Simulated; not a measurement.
# Molecular dynamics, with input and output: AlH2ClF (part 1 of 4)

The run: molecular dynamics of AlH2ClF, multiplicity 2. Method and program: UKS B3LYP-D4/def2-SVP.

It belongs to a series of runs on one base structure; here: dynamics from the highest image of the converged band. Figures and captions count atoms from 1; the log counts them from 0 in places.

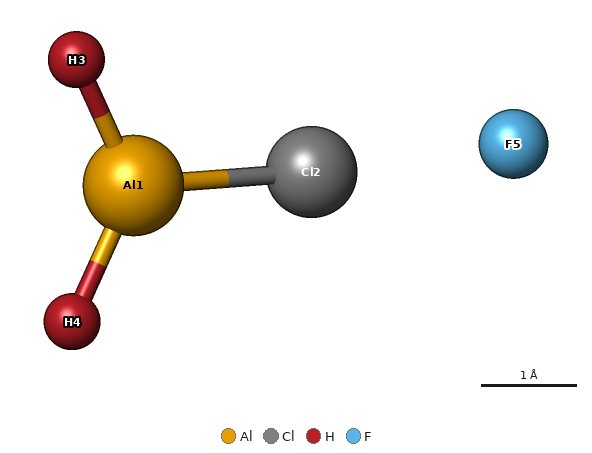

The structure as given in the input (ball-and-stick view, seen at a tilt; atoms are numbered from 1 in the order of the input). Sticks mark near contacts.

The input
```yaml
crystal:
  periodic: [false, false, false]
  atoms:
    - { symbol: Al, position_ang: [0.139548, 0.080115, 0.002375] }
    - { symbol: Cl, position_ang: [-0.188424, -0.102243, 2.095215] }
    - { symbol: H, position_ang: [1.508078, 0.702457, -0.460306] }
    - { symbol: H, position_ang: [-1.022688, -0.428413, -0.92771] }
    - { symbol: F, position_ang: [-0.436515, -0.251915, 4.490426] }
magnetization:
  spin_polarized: true
  initial_magnetization: 1
basis:
  gaussian: { orbitals: def2-SVP }
hamiltonian:
  xc: b3lyp
  dispersion: d4
md:
  timestep: 0.5
  n_steps: 200
  ensemble: nve
  temperature: 300.0
  initial_velocities: maxwell_boltzmann
  seed: 4906
```

Launched with:
```bash
dft run input.yaml --threads 1 --pin off --max-ram 2048MiB --backend cpu --events-out ev --progress --plain --runs-dir out
```

Output
```
Engine: dft, x86_64-unknown-linux-gnu
Functional definition: B3LYP
  parameter a0 = 0.2
  parameter ax = 0.72
  parameter ac = 0.81
  exchange = (1 - a0 - ax)*slater_x + ax*b88_x + a0*exact_x
  correlation = (1 - ac)*vwn_rpa_c + ac*lyp_c
588 factors; integrals over basis functions are off by at most 3.6e-4 eV
mean field evaluation 1: about -21850.9482 eV, gradient 3.6e1 eV
mean field evaluation 2: about -21511.4232 eV, gradient 1.2e2 eV
mean field evaluation 4: about -21851.7723 eV, gradient 3.1e1 eV
mean field evaluation 8: about -21859.9519 eV, gradient 3.3e0 eV
mean field evaluation 16: about -21860.0225 eV, gradient 2.7e-3 eV
mean field evaluation 32: about -21859.9302 eV, gradient 6.0e-1 eV
mean field -21860.02254744 eV, -803.3410113629 hartree, gradient 1.0e-5 eV, S^2 0.751690; 4 other end points of the search recorded, 0 dependent functions left out
the calculation of the forces begins
reference -21860.02275801 eV, -803.3410191012 hartree; 21, 20 occupied and 39, 40 virtual orbitals, 588 factors
md step     0: t =     0.00 fs  T =   300.0 K  F+E_penalty+E_count = -21860.13043362 eV  E_kin = 0.116334 eV  conserved = -21860.01409963 eV  (96 SCF iters)
these checks for a lower state are left out or cut short: starts, cluster_reference, orbital_swaps, neighbouring_geometries, increment
588 factors; integrals over basis functions are off by at most 3.6e-4 eV
mean field -21860.02012765 eV, -803.3409224375 hartree, gradient 1.0e-5 eV, S^2 0.751685; 0 other end points of the search recorded, 0 dependent functions left out
the calculation of the forces begins
reference -21860.02033832 eV, -803.3409301794 hartree; 21, 20 occupied and 39, 40 virtual orbitals, 588 factors
md step     1: t =     0.50 fs  T =   293.8 K  F+E_penalty+E_count = -21860.12797322 eV  E_kin = 0.113916 eV  conserved = -21860.01405746 eV  (48 SCF iters)
[... from here on the SCF iterations and repeated set-up lines of each step are left out, up to the last step ...]
md step     2: t =     1.00 fs  T =   276.5 K  F+E_penalty+E_count = -21860.12119165 eV  E_kin = 0.107206 eV  conserved = -21860.01398597 eV  (47 SCF iters)
md step     3: t =     1.50 fs  T =   250.8 K  F+E_penalty+E_count = -21860.11114590 eV  E_kin = 0.097248 eV  conserved = -21860.01389775 eV  (49 SCF iters)
md step     4: t =     2.00 fs  T =   220.2 K  F+E_penalty+E_count = -21860.09918098 eV  E_kin = 0.085377 eV  conserved = -21860.01380431 eV  (47 SCF iters)
md step     5: t =     2.50 fs  T =   188.3 K  F+E_penalty+E_count = -21860.08674242 eV  E_kin = 0.073026 eV  conserved = -21860.01371606 eV  (46 SCF iters)
md step     6: t =     3.00 fs  T =   158.8 K  F+E_penalty+E_count = -21860.07521117 eV  E_kin = 0.061570 eV  conserved = -21860.01364083 eV  (46 SCF iters)
md step     7: t =     3.50 fs  T =   134.6 K  F+E_penalty+E_count = -21860.06577327 eV  E_kin = 0.052189 eV  conserved = -21860.01358438 eV  (45 SCF iters)
md step     8: t =     4.00 fs  T =   118.0 K  F+E_penalty+E_count = -21860.05932409 eV  E_kin = 0.045774 eV  conserved = -21860.01355025 eV  (50 SCF iters)
md step     9: t =     4.50 fs  T =   110.5 K  F+E_penalty+E_count = -21860.05640772 eV  E_kin = 0.042868 eV  conserved = -21860.01353999 eV  (46 SCF iters)
md step    10: t =     5.00 fs  T =   112.5 K  F+E_penalty+E_count = -21860.05718885 eV  E_kin = 0.043635 eV  conserved = -21860.01355348 eV  (86 SCF iters)
md step    11: t =     5.50 fs  T =   123.4 K  F+E_penalty+E_count = -21860.06145340 eV  E_kin = 0.047864 eV  conserved = -21860.01358910 eV  (46 SCF iters)
md step    12: t =     6.00 fs  T =   141.8 K  F+E_penalty+E_count = -21860.06863411 eV  E_kin = 0.054990 eV  conserved = -21860.01364406 eV  (49 SCF iters)
md step    13: t =     6.50 fs  T =   165.4 K  F+E_penalty+E_count = -21860.07785753 eV  E_kin = 0.064143 eV  conserved = -21860.01371443 eV  (46 SCF iters)
md step    14: t =     7.00 fs  T =   191.4 K  F+E_penalty+E_count = -21860.08801018 eV  E_kin = 0.074215 eV  conserved = -21860.01379498 eV  (46 SCF iters)
md step    15: t =     7.50 fs  T =   216.5 K  F+E_penalty+E_count = -21860.09782505 eV  E_kin = 0.083945 eV  conserved = -21860.01387965 eV  (46 SCF iters)
md step    16: t =     8.00 fs  T =   237.3 K  F+E_penalty+E_count = -21860.10598796 eV  E_kin = 0.092028 eV  conserved = -21860.01396032 eV  (47 SCF iters)
md step    17: t =     8.50 fs  T =   250.8 K  F+E_penalty+E_count = -21860.11126957 eV  E_kin = 0.097242 eV  conserved = -21860.01402727 eV  (47 SCF iters)
md step    18: t =     9.00 fs  T =   254.3 K  F+E_penalty+E_count = -21860.11267989 eV  E_kin = 0.098610 eV  conserved = -21860.01406963 eV  (46 SCF iters)
md step    19: t =     9.50 fs  T =   246.4 K  F+E_penalty+E_count = -21860.10963726 eV  E_kin = 0.095560 eV  conserved = -21860.01407700 eV  (45 SCF iters)
md step    20: t =    10.00 fs  T =   227.2 K  F+E_penalty+E_count = -21860.10212816 eV  E_kin = 0.088087 eV  conserved = -21860.01404160 eV  (46 SCF iters)
md step    21: t =    10.50 fs  T =   198.2 K  F+E_penalty+E_count = -21860.09081937 eV  E_kin = 0.076858 eV  conserved = -21860.01396109 eV  (45 SCF iters)
md step    22: t =    11.00 fs  T =   163.1 K  F+E_penalty+E_count = -21860.07707440 eV  E_kin = 0.063232 eV  conserved = -21860.01384245 eV  (46 SCF iters)
md step    23: t =    11.50 fs  T =   126.7 K  F+E_penalty+E_count = -21860.06282820 eV  E_kin = 0.049124 eV  conserved = -21860.01370450 eV  (46 SCF iters)
md step    24: t =    12.00 fs  T =    94.7 K  F+E_penalty+E_count = -21860.05029774 eV  E_kin = 0.036725 eV  conserved = -21860.01357317 eV  (46 SCF iters)
md step    25: t =    12.50 fs  T =    72.4 K  F+E_penalty+E_count = -21860.04157063 eV  E_kin = 0.028093 eV  conserved = -21860.01347755 eV  (81 SCF iters)
md step    26: t =    13.00 fs  T =    63.7 K  F+E_penalty+E_count = -21860.03815623 eV  E_kin = 0.024715 eV  conserved = -21860.01344101 eV  (80 SCF iters)
md step    27: t =    13.50 fs  T =    70.0 K  F+E_penalty+E_count = -21860.04062932 eV  E_kin = 0.027156 eV  conserved = -21860.01347322 eV  (82 SCF iters)
md step    28: t =    14.00 fs  T =    90.0 K  F+E_penalty+E_count = -21860.04848261 eV  E_kin = 0.034916 eV  conserved = -21860.01356678 eV  (82 SCF iters)
md step    29: t =    14.50 fs  T =   120.0 K  F+E_penalty+E_count = -21860.06024006 eV  E_kin = 0.046540 eV  conserved = -21860.01369957 eV  (84 SCF iters)
md step    30: t =    15.00 fs  T =   154.6 K  F+E_penalty+E_count = -21860.07379529 eV  E_kin = 0.059953 eV  conserved = -21860.01384201 eV  (49 SCF iters)
md step    31: t =    15.50 fs  T =   188.0 K  F+E_penalty+E_count = -21860.08686698 eV  E_kin = 0.072901 eV  conserved = -21860.01396638 eV  (51 SCF iters)
md step    32: t =    16.00 fs  T =   215.0 K  F+E_penalty+E_count = -21860.09743733 eV  E_kin = 0.083386 eV  conserved = -21860.01405140 eV  (56 SCF iters)
md step    33: t =    16.50 fs  T =   232.1 K  F+E_penalty+E_count = -21860.10407776 eV  E_kin = 0.089989 eV  conserved = -21860.01408827 eV  (50 SCF iters)
md step    34: t =    17.00 fs  T =   237.3 K  F+E_penalty+E_count = -21860.10610407 eV  E_kin = 0.092026 eV  conserved = -21860.01407784 eV  (50 SCF iters)
md step    35: t =    17.50 fs  T =   230.9 K  F+E_penalty+E_count = -21860.10357654 eV  E_kin = 0.089548 eV  conserved = -21860.01402835 eV  (99 SCF iters)
md step    36: t =    18.00 fs  T =   214.6 K  F+E_penalty+E_count = -21860.09718303 eV  E_kin = 0.083231 eV  conserved = -21860.01395217 eV  (53 SCF iters)
md step    37: t =    18.50 fs  T =   191.3 K  F+E_penalty+E_count = -21860.08805566 eV  E_kin = 0.074194 eV  conserved = -21860.01386181 eV  (53 SCF iters)
md step    38: t =    19.00 fs  T =   164.5 K  F+E_penalty+E_count = -21860.07756991 eV  E_kin = 0.063800 eV  conserved = -21860.01376950 eV  (84 SCF iters)
md step    39: t =    19.50 fs  T =   137.9 K  F+E_penalty+E_count = -21860.06715261 eV  E_kin = 0.053467 eV  conserved = -21860.01368532 eV  (83 SCF iters)
md step    40: t =    20.00 fs  T =   114.8 K  F+E_penalty+E_count = -21860.05812003 eV  E_kin = 0.044503 eV  conserved = -21860.01361663 eV  (48 SCF iters)
md step    41: t =    20.50 fs  T =    98.0 K  F+E_penalty+E_count = -21860.05155420 eV  E_kin = 0.037986 eV  conserved = -21860.01356847 eV  (45 SCF iters)
md step    42: t =    21.00 fs  T =    89.4 K  F+E_penalty+E_count = -21860.04821876 eV  E_kin = 0.034675 eV  conserved = -21860.01354343 eV  (83 SCF iters)
md step    43: t =    21.50 fs  T =    90.2 K  F+E_penalty+E_count = -21860.04851334 eV  E_kin = 0.034971 eV  conserved = -21860.01354206 eV  (83 SCF iters)
md step    44: t =    22.00 fs  T =   100.3 K  F+E_penalty+E_count = -21860.05246170 eV  E_kin = 0.038898 eV  conserved = -21860.01356325 eV  (83 SCF iters)
md step    45: t =    22.50 fs  T =   118.9 K  F+E_penalty+E_count = -21860.05972764 eV  E_kin = 0.046123 eV  conserved = -21860.01360467 eV  (51 SCF iters)
md step    46: t =    23.00 fs  T =   144.4 K  F+E_penalty+E_count = -21860.06965228 eV  E_kin = 0.055989 eV  conserved = -21860.01366310 eV  (50 SCF iters)
md step    47: t =    23.50 fs  T =   174.3 K  F+E_penalty+E_count = -21860.08130757 eV  E_kin = 0.067573 eV  conserved = -21860.01373419 eV  (52 SCF iters)
md step    48: t =    24.00 fs  T =   205.7 K  F+E_penalty+E_count = -21860.09356549 eV  E_kin = 0.079752 eV  conserved = -21860.01381364 eV  (52 SCF iters)
md step    49: t =    24.50 fs  T =   235.4 K  F+E_penalty+E_count = -21860.10517978 eV  E_kin = 0.091285 eV  conserved = -21860.01389522 eV  (50 SCF iters)
md step    50: t =    25.00 fs  T =   260.2 K  F+E_penalty+E_count = -21860.11488874 eV  E_kin = 0.100918 eV  conserved = -21860.01397113 eV  (50 SCF iters)
md step    51: t =    25.50 fs  T =   277.2 K  F+E_penalty+E_count = -21860.12154025 eV  E_kin = 0.107508 eV  conserved = -21860.01403224 eV  (49 SCF iters)
md step    52: t =    26.00 fs  T =   284.1 K  F+E_penalty+E_count = -21860.12423838 eV  E_kin = 0.110170 eV  conserved = -21860.01406825 eV  (50 SCF iters)
md step    53: t =    26.50 fs  T =   279.6 K  F+E_penalty+E_count = -21860.12250293 eV  E_kin = 0.108434 eV  conserved = -21860.01406917 eV  (50 SCF iters)
md step    54: t =    27.00 fs  T =   264.0 K  F+E_penalty+E_count = -21860.11641824 eV  E_kin = 0.102390 eV  conserved = -21860.01402855 eV  (50 SCF iters)
md step    55: t =    27.50 fs  T =   239.3 K  F+E_penalty+E_count = -21860.10672826 eV  E_kin = 0.092783 eV  conserved = -21860.01394509 eV  (50 SCF iters)
md step    56: t =    28.00 fs  T =   208.9 K  F+E_penalty+E_count = -21860.09483454 eV  E_kin = 0.081007 eV  conserved = -21860.01382718 eV  (49 SCF iters)
md step    57: t =    28.50 fs  T =   177.8 K  F+E_penalty+E_count = -21860.08265135 eV  E_kin = 0.068957 eV  conserved = -21860.01369439 eV  (52 SCF iters)
md step    58: t =    29.00 fs  T =   151.5 K  F+E_penalty+E_count = -21860.07230455 eV  E_kin = 0.058732 eV  conserved = -21860.01357268 eV  (52 SCF iters)
md step    59: t =    29.50 fs  T =   134.7 K  F+E_penalty+E_count = -21860.06572214 eV  E_kin = 0.052232 eV  conserved = -21860.01348989 eV  (50 SCF iters)
md step    60: t =    30.00 fs  T =   130.8 K  F+E_penalty+E_count = -21860.06420670 eV  E_kin = 0.050740 eV  conserved = -21860.01346689 eV  (50 SCF iters)
md step    61: t =    30.50 fs  T =   140.8 K  F+E_penalty+E_count = -21860.06811724 eV  E_kin = 0.054607 eV  conserved = -21860.01351052 eV  (52 SCF iters)
md step    62: t =    31.00 fs  T =   162.9 K  F+E_penalty+E_count = -21860.07676631 eV  E_kin = 0.063155 eV  conserved = -21860.01361082 eV  (85 SCF iters)
md step    63: t =    31.50 fs  T =   193.0 K  F+E_penalty+E_count = -21860.08857136 eV  E_kin = 0.074827 eV  conserved = -21860.01374459 eV  (81 SCF iters)
md step    64: t =    32.00 fs  T =   225.7 K  F+E_penalty+E_count = -21860.10141148 eV  E_kin = 0.087529 eV  conserved = -21860.01388241 eV  (83 SCF iters)
md step    65: t =    32.50 fs  T =   255.5 K  F+E_penalty+E_count = -21860.11307956 eV  E_kin = 0.099082 eV  conserved = -21860.01399794 eV  (49 SCF iters)
md step    66: t =    33.00 fs  T =   277.5 K  F+E_penalty+E_count = -21860.12169918 eV  E_kin = 0.107627 eV  conserved = -21860.01407189 eV  (45 SCF iters)
md step    67: t =    33.50 fs  T =   288.6 K  F+E_penalty+E_count = -21860.12602009 eV  E_kin = 0.111923 eV  conserved = -21860.01409724 eV  (48 SCF iters)
md step    68: t =    34.00 fs  T =   287.5 K  F+E_penalty+E_count = -21860.12554395 eV  E_kin = 0.111467 eV  conserved = -21860.01407648 eV  (49 SCF iters)
md step    69: t =    34.50 fs  T =   274.6 K  F+E_penalty+E_count = -21860.12050064 eV  E_kin = 0.106482 eV  conserved = -21860.01401906 eV  (49 SCF iters)
md step    70: t =    35.00 fs  T =   252.1 K  F+E_penalty+E_count = -21860.11171409 eV  E_kin = 0.097777 eV  conserved = -21860.01393708 eV  (99 SCF iters)
md step    71: t =    35.50 fs  T =   223.2 K  F+E_penalty+E_count = -21860.10041211 eV  E_kin = 0.086568 eV  conserved = -21860.01384394 eV  (49 SCF iters)
md step    72: t =    36.00 fs  T =   191.5 K  F+E_penalty+E_count = -21860.08801941 eV  E_kin = 0.074268 eV  conserved = -21860.01375164 eV  (49 SCF iters)
md step    73: t =    36.50 fs  T =   160.7 K  F+E_penalty+E_count = -21860.07596723 eV  E_kin = 0.062297 eV  conserved = -21860.01366991 eV  (85 SCF iters)
md step    74: t =    37.00 fs  T =   133.9 K  F+E_penalty+E_count = -21860.06553622 eV  E_kin = 0.051931 eV  conserved = -21860.01360559 eV  (83 SCF iters)
md step    75: t =    37.50 fs  T =   113.9 K  F+E_penalty+E_count = -21860.05774125 eV  E_kin = 0.044178 eV  conserved = -21860.01356301 eV  (83 SCF iters)
md step    76: t =    38.00 fs  T =   102.4 K  F+E_penalty+E_count = -21860.05325891 eV  E_kin = 0.039715 eV  conserved = -21860.01354392 eV  (48 SCF iters)
md step    77: t =    38.50 fs  T =   100.2 K  F+E_penalty+E_count = -21860.05239510 eV  E_kin = 0.038847 eV  conserved = -21860.01354805 eV  (85 SCF iters)
md step    78: t =    39.00 fs  T =   107.1 K  F+E_penalty+E_count = -21860.05508607 eV  E_kin = 0.041512 eV  conserved = -21860.01357365 eV  (87 SCF iters)
md step    79: t =    39.50 fs  T =   122.0 K  F+E_penalty+E_count = -21860.06092499 eV  E_kin = 0.047307 eV  conserved = -21860.01361796 eV  (86 SCF iters)
md step    80: t =    40.00 fs  T =   143.2 K  F+E_penalty+E_count = -21860.06920651 eV  E_kin = 0.055529 eV  conserved = -21860.01367756 eV  (85 SCF iters)
md step    81: t =    40.50 fs  T =   168.2 K  F+E_penalty+E_count = -21860.07898401 eV  E_kin = 0.065236 eV  conserved = -21860.01374816 eV  (85 SCF iters)
md step    82: t =    41.00 fs  T =   194.2 K  F+E_penalty+E_count = -21860.08913954 eV  E_kin = 0.075314 eV  conserved = -21860.01382546 eV  (85 SCF iters)
md step    83: t =    41.50 fs  T =   218.1 K  F+E_penalty+E_count = -21860.09846498 eV  E_kin = 0.084562 eV  conserved = -21860.01390307 eV  (84 SCF iters)
md step    84: t =    42.00 fs  T =   236.7 K  F+E_penalty+E_count = -21860.10576490 eV  E_kin = 0.091791 eV  conserved = -21860.01397343 eV  (85 SCF iters)
md step    85: t =    42.50 fs  T =   247.4 K  F+E_penalty+E_count = -21860.10998074 eV  E_kin = 0.095953 eV  conserved = -21860.01402729 eV  (83 SCF iters)
md step    86: t =    43.00 fs  T =   248.3 K  F+E_penalty+E_count = -21860.11033754 eV  E_kin = 0.096283 eV  conserved = -21860.01405450 eV  (85 SCF iters)
md step    87: t =    43.50 fs  T =   238.4 K  F+E_penalty+E_count = -21860.10650068 eV  E_kin = 0.092455 eV  conserved = -21860.01404570 eV  (85 SCF iters)
md step    88: t =    44.00 fs  T =   218.5 K  F+E_penalty+E_count = -21860.09871484 eV  E_kin = 0.084720 eV  conserved = -21860.01399490 eV  (86 SCF iters)
md step    89: t =    44.50 fs  T =   190.8 K  F+E_penalty+E_count = -21860.08788331 eV  E_kin = 0.073980 eV  conserved = -21860.01390330 eV  (49 SCF iters)
md step    90: t =    45.00 fs  T =   159.3 K  F+E_penalty+E_count = -21860.07553597 eV  E_kin = 0.061755 eV  conserved = -21860.01378098 eV  (49 SCF iters)
md step    91: t =    45.50 fs  T =   128.9 K  F+E_penalty+E_count = -21860.06365313 eV  E_kin = 0.050003 eV  conserved = -21860.01364972 eV  (48 SCF iters)
md step    92: t =    46.00 fs  T =   105.2 K  F+E_penalty+E_count = -21860.05433439 eV  E_kin = 0.040798 eV  conserved = -21860.01353624 eV  (46 SCF iters)
md step    93: t =    46.50 fs  T =    92.6 K  F+E_penalty+E_count = -21860.04937715 eV  E_kin = 0.035910 eV  conserved = -21860.01346753 eV  (81 SCF iters)
md step    94: t =    47.00 fs  T =    93.9 K  F+E_penalty+E_count = -21860.04986251 eV  E_kin = 0.036401 eV  conserved = -21860.01346186 eV  (45 SCF iters)
md step    95: t =    47.50 fs  T =   109.2 K  F+E_penalty+E_count = -21860.05587804 eV  E_kin = 0.042356 eV  conserved = -21860.01352240 eV  (45 SCF iters)
md step    96: t =    48.00 fs  T =   136.3 K  F+E_penalty+E_count = -21860.06647215 eV  E_kin = 0.052837 eV  conserved = -21860.01363538 eV  (45 SCF iters)
md step    97: t =    48.50 fs  T =   170.4 K  F+E_penalty+E_count = -21860.07986205 eV  E_kin = 0.066087 eV  conserved = -21860.01377518 eV  (46 SCF iters)
md step    98: t =    49.00 fs  T =   206.1 K  F+E_penalty+E_count = -21860.09382802 eV  E_kin = 0.079916 eV  conserved = -21860.01391193 eV  (46 SCF iters)
md step    99: t =    49.50 fs  T =   237.6 K  F+E_penalty+E_count = -21860.10617492 eV  E_kin = 0.092155 eV  conserved = -21860.01402041 eV  (49 SCF iters)
md step   100: t =    50.00 fs  T =   260.6 K  F+E_penalty+E_count = -21860.11513325 eV  E_kin = 0.101050 eV  conserved = -21860.01408355 eV  (101 SCF iters)
md step   101: t =    50.50 fs  T =   272.1 K  F+E_penalty+E_count = -21860.11962168 eV  E_kin = 0.105525 eV  conserved = -21860.01409642 eV  (49 SCF iters)
md step   102: t =    51.00 fs  T =   271.5 K  F+E_penalty+E_count = -21860.11933680 eV  E_kin = 0.105272 eV  conserved = -21860.01406456 eV  (49 SCF iters)
md step   103: t =    51.50 fs  T =   259.7 K  F+E_penalty+E_count = -21860.11469189 eV  E_kin = 0.100694 eV  conserved = -21860.01399788 eV  (49 SCF iters)
md step   104: t =    52.00 fs  T =   239.2 K  F+E_penalty+E_count = -21860.10666014 eV  E_kin = 0.092750 eV  conserved = -21860.01391026 eV  (46 SCF iters)
md step   105: t =    52.50 fs  T =   213.4 K  F+E_penalty+E_count = -21860.09656413 eV  E_kin = 0.082749 eV  conserved = -21860.01381543 eV  (45 SCF iters)
md step   106: t =    53.00 fs  T =   186.0 K  F+E_penalty+E_count = -21860.08586084 eV  E_kin = 0.072135 eV  conserved = -21860.01372539 eV  (46 SCF iters)
```

Run time: the B3LYP-D4/def2-SVP dynamics run behind this (5 atoms in its input) took 6.2 min on one thread of Intel Xeon 6975P-C (Granite Rapids), with a peak memory of 0.17 GiB. The host was shared with other jobs. The program was a development build.
